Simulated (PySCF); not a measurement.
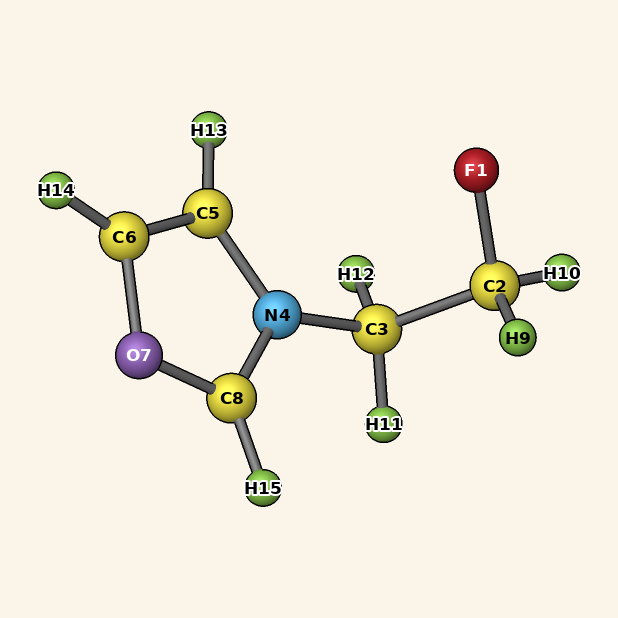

The questions are on isotropic NMR shieldings of the C atoms. The species has charge +1 and is a spin singlet. Geometry: a frame of a GFN2-xTB molecular-dynamics simulation, not a minimum. Method: GIAO PBE0/pcSseg-1 NMR shielding, non-relativistic, gas phase (PySCF 2.14.0).

List the isotropic NMR shieldings of the C atoms.

| atom | σ (ppm) |
| --- | --- |
| C2 | 99.9 |
| C3 | 135.8 |
| C5 | 52.2 |
| C6 | 23.0 |
| C8 | 21.6 |

Run time: the PBE0/pcSseg-1 NMR shielding run behind this (15 atoms in its input) took 57 s (wall time) on one thread (processor not recorded).
